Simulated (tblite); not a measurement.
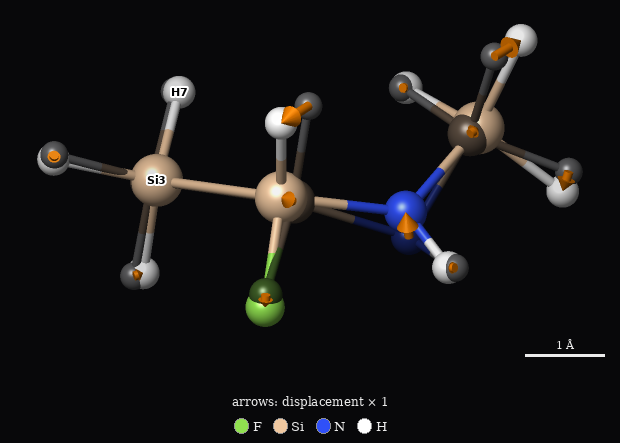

A relaxation of Si$_{3}$NH$_{8}$F. The starting structure is drawn faded, the final one solid; orange arrows show the displacements, at their true length. The two geometries are superimposed by the best rigid fit.

Style: ball-and-stick. Shown from a free direction.

Method: tblite 0.8.0, GFN2-xTB geometry optimisation, gas phase. 

Atoms of which element are displaced furthest, and by how much?

Answer. Hydrogen: up to 0.63 Å, against 0.38 Å for nitrogen.

What did the optimiser do to the structure, and how much energy did it gain?

Answer. Over 82 geometry steps the energy falls by 43.8 kJ/mol. The largest move after the best rigid fit is that of an H atom, 0.63 Å. By element the largest moves are H 0.63 Å, N 0.38 Å, Si 0.24 Å, F 0.18 Å. Near-neighbour distances that change, for instance: Si–Si 2.781 → 3.135 Å, N–Si 1.674 → 1.731 Å, Si–Si 2.337 → 2.295 Å, H–Si 1.502 → 1.467 Å. Among the angles between lasting bonds that change: Si–N–Si 111.2° → 129.9°, Si–Si–H 111.1° → 118.9°, Si–N–H 107.9° → 113.5°. The run took 0.55 s on 1 thread of Arm Neoverse V1, on a shared host.
